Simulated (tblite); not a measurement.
**Geometry relaxation, with input and output: C₃H₅F₂ (part 1 of 2)**

System: C₃H₅F₂, multiplicity 2, SMILES C[CH]C(F)F.
Method: GFN2-xTB geometry optimisation, gas phase (tblite 0.8.0).

It belongs to a series of runs on one base structure; here: X = H replaced by CHF2.

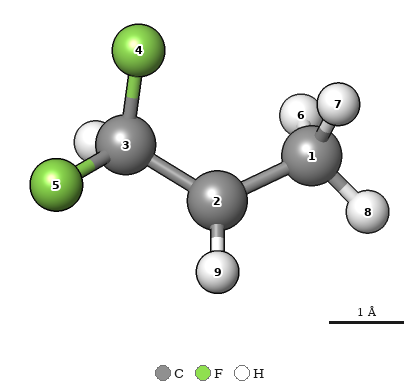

The input geometry (ball-and-stick view, seen at a tilt; atoms are numbered from 1 in the order of the input).

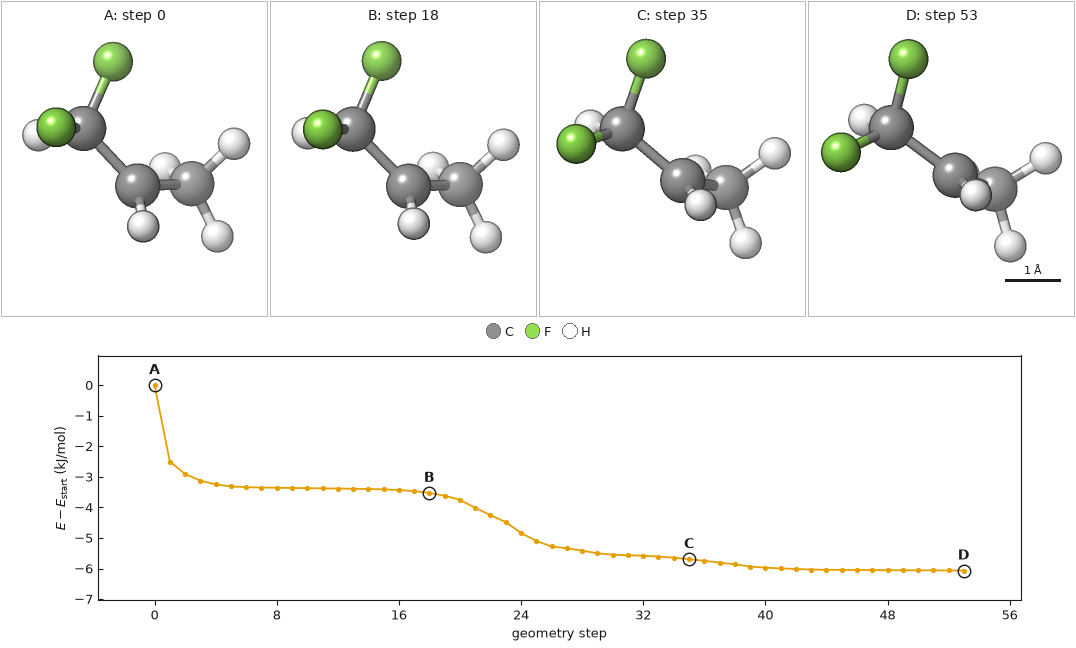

Frames of the relaxation (ball-and-stick view, seen at a tilt) above the curves, on which the letters mark them (steps are counted from 0).

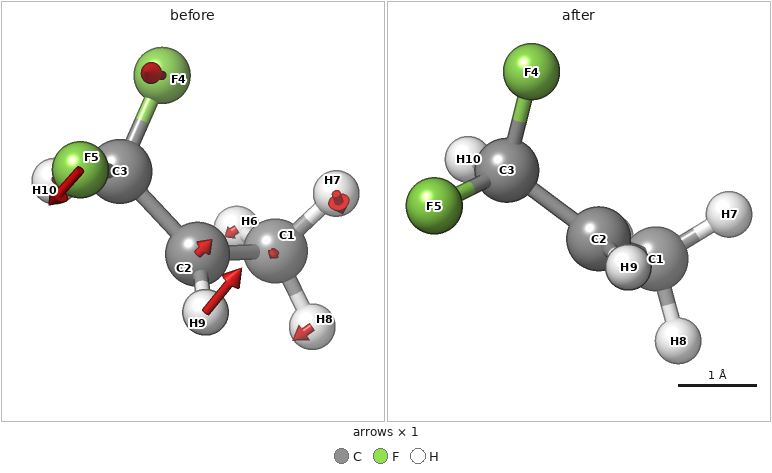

Before (left) and after (right) the relaxation, at one scale (ball-and-stick view, seen at a tilt). The red arrows give the displacements, at true length. The atom that moves furthest after the best rigid fit is H9 (0.78 Å). By element the largest moves are H 0.78 Å, F 0.73 Å, C 0.29 Å. Among the contacts that change: C3–F4 1.362 → 1.382 Å, C1–C2 1.487 → 1.470 Å, C2–H9 1.094 → 1.076 Å, C1–H6 1.099 → 1.088 Å. Among the angles that change: H7–C1–H8 108.4° → 106.0°, C2–C3–H10 111.9° → 114.0°, F4–C3–F5 106.3° → 104.3°. The energy falls by 6.07 kJ/mol in 53 geometry steps. Largest force component: 1.2 eV/Å at the start, 0.006 eV/Å at the end. (Atoms are counted from 1 in the order of the input.)

The input and output of the run follow.

### Input file
```
{"job": {"kind": "relax", "xc": "GFN2-xTB", "basis": "xTB"}, "charge": 0, "multiplicity": 2}
C      1.220200     0.501700     0.033600
C      0.187800    -0.568900     0.013100
C     -1.228500    -0.238200    -0.143500
F     -1.573400     0.855900     0.590200
F     -2.018700    -1.258500     0.295600
H      1.017300     1.230300    -0.763900
H      1.209900     1.026100     0.993700
H      2.213900     0.085800    -0.120500
H      0.467300    -1.595600     0.267500
H     -1.487000    -0.034000    -1.188300
```

The first line tells a small driver script what to run in tblite; the rest is the geometry in Å.

Launch command:
```bash
OMP_NUM_THREADS=1 python <driver script> task.json out
```

### Log
```
step      E/eV     max force
  0    -499.53293    1.287
  1    -499.55883    0.354
  2    -499.56306    0.163
  3    -499.56530    0.118
  4    -499.56659    0.107
  5    -499.56727    0.067
  6    -499.56752    0.036
  7    -499.56764    0.028
  8    -499.56772    0.025
  9    -499.56779    0.021
 10    -499.56786    0.030
 11    -499.56793    0.032
 12    -499.56800    0.024
 13    -499.56806    0.026
 14    -499.56814    0.032
 15    -499.56827    0.046
 16    -499.56849    0.054
 17    -499.56886    0.071
 18    -499.56948    0.108
 19    -499.57041    0.136
 20    -499.57184    0.180
 21    -499.57453    0.227
 22    -499.57703    0.174
 23    -499.57938    0.233
 24    -499.58305    0.126
 25    -499.58575    0.185
 26    -499.58763    0.098
 27    -499.58824    0.099
 28    -499.58903    0.109
 29    -499.58996    0.082
 30    -499.59042    0.061
 31    -499.59060    0.041
 32    -499.59076    0.047
 33    -499.59105    0.059
 34    -499.59145    0.065
 35    -499.59196    0.075
 36    -499.59249    0.068
 37    -499.59311    0.084
 38    -499.59370    0.105
 39    -499.59443    0.085
 40    -499.59481    0.081
 41    -499.59507    0.052
 42    -499.59526    0.050
 43    -499.59546    0.045
 44    -499.59555    0.021
 45    -499.59557    0.017
 46    -499.59561    0.017
 47    -499.59565    0.019
 48    -499.59568    0.015
 49    -499.59570    0.013
 50    -499.59572    0.011
 51    -499.59574    0.015
 52    -499.59578    0.012
 53    -499.59580    0.007
```

### Trajectory as extended XYZ (Å, eV, eV/Å), 46 of the 54 frames kept, from step=0 to step=53
```
10
Properties=species:S:1:pos:R:3:forces:R:3 step=0 energy=-499.53293
C     1.2202    0.5017    0.0336   -0.2930  -0.2570  -0.3970
C     0.1878   -0.5689    0.0131    1.1580  -0.4640   0.3170
C    -1.2285   -0.2382   -0.1435    0.0420  -0.3950   0.3230
F    -1.5734    0.8559    0.5902   -0.1930   0.2140   0.0210
F    -2.0187   -1.2585    0.2956   -0.0300   0.1420  -0.1390
H     1.0173    1.2303   -0.7639    0.0220  -0.0370   0.3050
H     1.2099    1.0261    0.9937   -0.0090   0.0930  -0.0560
H     2.2139    0.0858   -0.1205   -0.0640  -0.0190   0.0700
H     0.4673   -1.5956    0.2675   -0.2790   0.5650  -0.1430
H    -1.4870   -0.0340   -1.1883   -0.3540   0.1570  -0.3010
10
Properties=species:S:1:pos:R:3:forces:R:3 step=1 energy=-499.55883
C     1.2160    0.4980    0.0279    0.0660  -0.1200  -0.0600
C     0.2043   -0.5755    0.0176    0.1440   0.0640   0.0860
C    -1.2279   -0.2439   -0.1388    0.3110  -0.1620   0.0460
F    -1.5761    0.8590    0.5905   -0.0980   0.0500  -0.0350
F    -2.0191   -1.2565    0.2936   -0.0590   0.0400  -0.0650
H     1.0177    1.2298   -0.7596   -0.0460   0.0330   0.1540
H     1.2098    1.0275    0.9929   -0.0190   0.0190  -0.1750
H     2.2130    0.0856   -0.1195   -0.0450   0.0100   0.0480
H     0.4633   -1.5875    0.2655   -0.0440  -0.0120   0.0110
H    -1.4921   -0.0317   -1.1926   -0.2100   0.0790  -0.0100
10
Properties=species:S:1:pos:R:3:forces:R:3 step=2 energy=-499.56306
C     1.2167    0.4956    0.0263    0.0810  -0.0050   0.0030
C     0.2086   -0.5752    0.0196   -0.0100   0.0160   0.0600
C    -1.2226   -0.2472   -0.1376    0.1300  -0.0140  -0.0440
F    -1.5781    0.8601    0.5899   -0.0390  -0.0260  -0.0640
F    -2.0201   -1.2556    0.2923   -0.0080   0.0260  -0.0530
H     1.0169    1.2303   -0.7565   -0.0490   0.0400   0.1000
H     1.2094    1.0279    0.9898   -0.0120   0.0160  -0.1500
H     2.2121    0.0857   -0.1186    0.0350  -0.0180   0.0260
H     0.4621   -1.5868    0.2655    0.0000  -0.0780   0.0300
H    -1.4962   -0.0301   -1.1932   -0.1280   0.0420   0.0910
10
Properties=species:S:1:pos:R:3:forces:R:3 step=4 energy=-499.56659
C     1.2202    0.4936    0.0248    0.0210  -0.0010   0.0020
C     0.2122   -0.5757    0.0242   -0.0410  -0.0370   0.0200
C    -1.2156   -0.2493   -0.1387   -0.0840   0.0590  -0.0300
F    -1.5809    0.8594    0.5862    0.0170  -0.0250  -0.0330
F    -2.0205   -1.2537    0.2886    0.0350  -0.0150  -0.0300
H     1.0139    1.2327   -0.7498   -0.0320   0.0310   0.0060
H     1.2088    1.0297    0.9815    0.0120   0.0490  -0.0040
H     2.2144    0.0846   -0.1169    0.0820  -0.0210  -0.0030
H     0.4613   -1.5897    0.2669    0.0170  -0.0570   0.0280
H    -1.5049   -0.0270   -1.1892   -0.0280   0.0180   0.0450
10
Properties=species:S:1:pos:R:3:forces:R:3 step=5 energy=-499.56727
C     1.2217    0.4928    0.0243    0.0000  -0.0120   0.0000
C     0.2123   -0.5765    0.0259   -0.0190  -0.0280   0.0040
C    -1.2155   -0.2487   -0.1396   -0.0620   0.0250  -0.0030
F    -1.5813    0.8587    0.5844    0.0140   0.0090   0.0010
F    -2.0198   -1.2535    0.2869    0.0190  -0.0330  -0.0160
H     1.0124    1.2341   -0.7478   -0.0180   0.0060  -0.0100
H     1.2090    1.0314    0.9791    0.0210   0.0410   0.0230
H     2.2168    0.0838   -0.1164    0.0500  -0.0050  -0.0070
H     0.4614   -1.5918    0.2679    0.0050  -0.0210   0.0200
H    -1.5081   -0.0257   -1.1872   -0.0120   0.0180  -0.0120
10
Properties=species:S:1:pos:R:3:forces:R:3 step=6 energy=-499.56752
C     1.2222    0.4923    0.0242   -0.0030  -0.0110   0.0040
C     0.2120   -0.5772    0.0265   -0.0030  -0.0110  -0.0020
C    -1.2164   -0.2481   -0.1400   -0.0230  -0.0020   0.0040
F    -1.5812    0.8587    0.5839    0.0050   0.0210   0.0170
F    -2.0193   -1.2541    0.2860    0.0060  -0.0330  -0.0100
H     1.0115    1.2347   -0.7473   -0.0080  -0.0130  -0.0060
H     1.2094    1.0327    0.9786    0.0230   0.0240   0.0150
H     2.2185    0.0835   -0.1164    0.0160   0.0070  -0.0060
H     0.4615   -1.5930    0.2686   -0.0050   0.0000   0.0150
H    -1.5094   -0.0248   -1.1867   -0.0090   0.0180  -0.0290
10
Properties=species:S:1:pos:R:3:forces:R:3 step=7 energy=-499.56764
C     1.2225    0.4919    0.0243   -0.0020  -0.0050   0.0070
C     0.2116   -0.5777    0.0268    0.0040   0.0030  -0.0030
C    -1.2172   -0.2478   -0.1402    0.0040  -0.0120   0.0010
F    -1.5811    0.8590    0.5839    0.0000   0.0130   0.0170
F    -2.0189   -1.2550    0.2854   -0.0010  -0.0220  -0.0100
H     1.0109    1.2347   -0.7472   -0.0040  -0.0230  -0.0010
H     1.2100    1.0337    0.9787    0.0220   0.0100   0.0010
H     2.2196    0.0835   -0.1165   -0.0060   0.0130  -0.0040
H     0.4615   -1.5935    0.2693   -0.0110   0.0090   0.0120
H    -1.5101   -0.0241   -1.1870   -0.0070   0.0150  -0.0220
10
Properties=species:S:1:pos:R:3:forces:R:3 step=8 energy=-499.56772
C     1.2226    0.4917    0.0246   -0.0010   0.0010   0.0080
C     0.2115   -0.5780    0.0268    0.0040   0.0100  -0.0010
C    -1.2177   -0.2478   -0.1403    0.0150  -0.0100  -0.0040
F    -1.5810    0.8594    0.5843   -0.0020  -0.0030   0.0110
F    -2.0187   -1.2560    0.2848   -0.0010  -0.0080  -0.0110
H     1.0105    1.2342   -0.7471   -0.0020  -0.0250   0.0010
H     1.2109    1.0345    0.9787    0.0190   0.0000  -0.0070
H     2.2202    0.0838   -0.1167   -0.0160   0.0130  -0.0030
H     0.4613   -1.5937    0.2699   -0.0130   0.0120   0.0110
H    -1.5107   -0.0234   -1.1876   -0.0040   0.0110  -0.0050
10
Properties=species:S:1:pos:R:3:forces:R:3 step=9 energy=-499.56779
C     1.2227    0.4914    0.0249   -0.0010   0.0050   0.0060
C     0.2114   -0.5780    0.0269    0.0010   0.0120   0.0010
C    -1.2180   -0.2480   -0.1405    0.0160  -0.0030  -0.0080
F    -1.5809    0.8596    0.5848   -0.0030  -0.0200   0.0040
F    -2.0184   -1.2569    0.2841    0.0020   0.0050  -0.0130
H     1.0101    1.2334   -0.7471   -0.0020  -0.0190  -0.0010
H     1.2119    1.0352    0.9786    0.0140  -0.0050  -0.0080
H     2.2204    0.0842   -0.1169   -0.0160   0.0080  -0.0020
H     0.4609   -1.5937    0.2707   -0.0120   0.0110   0.0110
H    -1.5112   -0.0226   -1.1881    0.0010   0.0060   0.0110
10
Properties=species:S:1:pos:R:3:forces:R:3 step=11 energy=-499.56793
C     1.2227    0.4912    0.0257   -0.0010   0.0070  -0.0060
C     0.2113   -0.5777    0.0273   -0.0020   0.0030   0.0070
C    -1.2178   -0.2482   -0.1414    0.0020   0.0110  -0.0050
F    -1.5809    0.8587    0.5859   -0.0060  -0.0310   0.0000
F    -2.0177   -1.2586    0.2816    0.0050   0.0150  -0.0150
H     1.0090    1.2307   -0.7472   -0.0040   0.0060  -0.0140
H     1.2150    1.0366    0.9781    0.0010  -0.0050   0.0030
H     2.2203    0.0854   -0.1174    0.0000  -0.0100  -0.0030
H     0.4593   -1.5930    0.2732   -0.0060   0.0030   0.0130
H    -1.5124   -0.0204   -1.1884    0.0110   0.0000   0.0190
10
Properties=species:S:1:pos:R:3:forces:R:3 step=12 energy=-499.56800
C     1.2227    0.4912    0.0260    0.0010   0.0060  -0.0120
C     0.2113   -0.5774    0.0276    0.0000  -0.0020   0.0080
C    -1.2175   -0.2482   -0.1419   -0.0040   0.0100   0.0010
F    -1.5811    0.8575    0.5866   -0.0100  -0.0190   0.0060
F    -2.0172   -1.2590    0.2799    0.0020   0.0090  -0.0130
H     1.0083    1.2295   -0.7476   -0.0050   0.0170  -0.0160
H     1.2166    1.0372    0.9779   -0.0040  -0.0030   0.0070
H     2.2201    0.0857   -0.1178    0.0070  -0.0160  -0.0050
H     0.4583   -1.5925    0.2748   -0.0010  -0.0010   0.0150
H    -1.5127   -0.0193   -1.1881    0.0140   0.0020   0.0080
10
Properties=species:S:1:pos:R:3:forces:R:3 step=13 energy=-499.56806
C     1.2228    0.4913    0.0260    0.0030   0.0040  -0.0150
C     0.2113   -0.5771    0.0281    0.0030  -0.0050   0.0080
C    -1.2172   -0.2480   -0.1423   -0.0060   0.0040   0.0070
F    -1.5815    0.8561    0.5874   -0.0130  -0.0020   0.0140
F    -2.0168   -1.2593    0.2782   -0.0030  -0.0020  -0.0100
H     1.0076    1.2287   -0.7483   -0.0030   0.0220  -0.0130
H     1.2180    1.0375    0.9778   -0.0090  -0.0020   0.0050
H     2.2200    0.0858   -0.1182    0.0090  -0.0180  -0.0060
H     0.4573   -1.5921    0.2766    0.0040  -0.0040   0.0160
H    -1.5127   -0.0183   -1.1877    0.0160   0.0050  -0.0060
10
Properties=species:S:1:pos:R:3:forces:R:3 step=14 energy=-499.56814
C     1.2229    0.4916    0.0257    0.0050   0.0000  -0.0150
C     0.2113   -0.5768    0.0288    0.0050  -0.0050   0.0070
C    -1.2169   -0.2478   -0.1427   -0.0060  -0.0030   0.0120
F    -1.5823    0.8543    0.5886   -0.0160   0.0160   0.0220
F    -2.0164   -1.2597    0.2758   -0.0090  -0.0150  -0.0070
H     1.0068    1.2281   -0.7494    0.0020   0.0210  -0.0050
H     1.2196    1.0379    0.9777   -0.0110  -0.0030  -0.0030
H     2.2200    0.0855   -0.1189    0.0060  -0.0150  -0.0080
H     0.4562   -1.5916    0.2791    0.0080  -0.0050   0.0170
H    -1.5123   -0.0169   -1.1874    0.0170   0.0090  -0.0190
10
Properties=species:S:1:pos:R:3:forces:R:3 step=15 energy=-499.56827
C     1.2232    0.4921    0.0250    0.0060  -0.0070  -0.0130
C     0.2114   -0.5764    0.0301    0.0050  -0.0030   0.0040
C    -1.2166   -0.2474   -0.1431   -0.0060  -0.0120   0.0160
F    -1.5839    0.8516    0.5911   -0.0180   0.0330   0.0270
F    -2.0159   -1.2605    0.2719   -0.0160  -0.0280  -0.0040
H     1.0054    1.2275   -0.7512    0.0100   0.0150   0.0100
H     1.2218    1.0384    0.9774   -0.0140  -0.0040  -0.0180
H     2.2200    0.0847   -0.1201   -0.0010  -0.0070  -0.0110
H     0.4547   -1.5909    0.2834    0.0140  -0.0010   0.0170
H    -1.5113   -0.0144   -1.1871    0.0200   0.0150  -0.0280
10
Properties=species:S:1:pos:R:3:forces:R:3 step=16 energy=-499.56849
C     1.2238    0.4927    0.0235    0.0030  -0.0180  -0.0080
C     0.2116   -0.5757    0.0325   -0.0010   0.0000   0.0010
C    -1.2162   -0.2469   -0.1436   -0.0060  -0.0200   0.0190
F    -1.5871    0.8474    0.5958   -0.0180   0.0440   0.0250
F    -2.0152   -1.2625    0.2649   -0.0200  -0.0380  -0.0030
H     1.0034    1.2267   -0.7541    0.0220   0.0030   0.0310
H     1.2254    1.0392    0.9765   -0.0150  -0.0060  -0.0390
H     2.2201    0.0832   -0.1225   -0.0110   0.0060  -0.0150
H     0.4522   -1.5896    0.2914    0.0220   0.0080   0.0160
H    -1.5091   -0.0099   -1.1871    0.0250   0.0220  -0.0270
10
Properties=species:S:1:pos:R:3:forces:R:3 step=18 energy=-499.56948
C     1.2265    0.4943    0.0158   -0.0230  -0.0550   0.0130
C     0.2117   -0.5727    0.0440   -0.0380  -0.0010  -0.0080
C    -1.2154   -0.2453   -0.1445   -0.0170  -0.0230   0.0170
F    -1.6031    0.8296    0.6194   -0.0050   0.0130  -0.0210
F    -2.0133   -1.2744    0.2312   -0.0140  -0.0230  -0.0100
H     0.9953    1.2234   -0.7653    0.0620  -0.0340   0.0820
H     1.2413    1.0427    0.9690   -0.0170  -0.0070  -0.0840
H     2.2199    0.0766   -0.1352   -0.0340   0.0430  -0.0340
H     0.4425   -1.5828    0.3306    0.0480   0.0530   0.0110
H    -1.4964    0.0133   -1.1876    0.0400   0.0350   0.0340
10
Properties=species:S:1:pos:R:3:forces:R:3 step=19 energy=-499.57041
C     1.2285    0.4943    0.0083   -0.0460  -0.0760   0.0290
C     0.2110   -0.5702    0.0549   -0.0650  -0.0110  -0.0100
C    -1.2152   -0.2444   -0.1447   -0.0310  -0.0160   0.0080
F    -1.6188    0.8131    0.6413    0.0090  -0.0430  -0.0740
F    -2.0121   -1.2861    0.1990    0.0030   0.0210  -0.0200
H     0.9893    1.2202   -0.7739    0.0790  -0.0550   0.0960
H     1.2553    1.0457    0.9598   -0.0150  -0.0030  -0.0910
H     2.2190    0.0709   -0.1481   -0.0400   0.0570  -0.0460
H     0.4348   -1.5751    0.3682    0.0620   0.0900   0.0040
H    -1.4831    0.0361   -1.1874    0.0430   0.0360   0.1050
10
Properties=species:S:1:pos:R:3:forces:R:3 step=20 energy=-499.57184
C     1.2299    0.4929    0.0003   -0.0650  -0.0820   0.0420
C     0.2094   -0.5678    0.0665   -0.0830  -0.0210  -0.0100
C    -1.2155   -0.2440   -0.1441   -0.0420  -0.0010  -0.0110
F    -1.6358    0.7957    0.6636    0.0240  -0.1060  -0.1260
F    -2.0112   -1.2981    0.1648    0.0240   0.0760  -0.0280
H     0.9849    1.2168   -0.7812    0.0770  -0.0650   0.0770
H     1.2689    1.0483    0.9482   -0.0080   0.0070  -0.0630
H     2.2173    0.0653   -0.1628   -0.0320   0.0540  -0.0530
H     0.4284   -1.5653    0.4080    0.0700   0.1110  -0.0030
H    -1.4674    0.0609   -1.1857    0.0350   0.0260   0.1750
10
Properties=species:S:1:pos:R:3:forces:R:3 step=21 energy=-499.57453
C     1.2301    0.4887   -0.0089   -0.0670  -0.0530   0.0450
C     0.2061   -0.5658    0.0793   -0.0780  -0.0250  -0.0080
C    -1.2167   -0.2445   -0.1423   -0.0370   0.0290  -0.0440
F    -1.6556    0.7756    0.6865    0.0320  -0.1610  -0.1570
F    -2.0111   -1.3105    0.1264    0.0350   0.1260  -0.0290
H     0.9831    1.2131   -0.7863    0.0370  -0.0540  -0.0010
H     1.2818    1.0504    0.9320    0.0110   0.0260   0.0260
H     2.2141    0.0597   -0.1811   -0.0010   0.0180  -0.0500
H     0.4244   -1.5515    0.4525    0.0650   0.0880   0.0000
H    -1.4472    0.0894   -1.1807    0.0040   0.0060   0.2170
10
Properties=species:S:1:pos:R:3:forces:R:3 step=22 energy=-499.57703
C     1.2286    0.4844   -0.0127   -0.0320   0.0060   0.0280
C     0.2028   -0.5650    0.0858   -0.0320  -0.0240  -0.0050
C    -1.2177   -0.2454   -0.1415   -0.0160   0.0400  -0.0420
F    -1.6658    0.7632    0.6955    0.0150  -0.1320  -0.1120
F    -2.0111   -1.3154    0.1058    0.0080   0.1010  -0.0210
H     0.9841    1.2096   -0.7873   -0.0130  -0.0240  -0.0730
H     1.2882    1.0517    0.9223    0.0190   0.0310   0.0980
H     2.2114    0.0579   -0.1921    0.0230  -0.0280  -0.0350
H     0.4244   -1.5416    0.4760    0.0520   0.0260   0.0170
H    -1.4361    0.1053   -1.1742   -0.0250   0.0050   0.1460
```

The GFN2-xTB geometry optimisation behind this (10 atoms in its input) took 0.18 s of wall time on one thread of Arm Neoverse V1, with a peak memory of 0.17 GiB. The host was shared, so the time is rough.
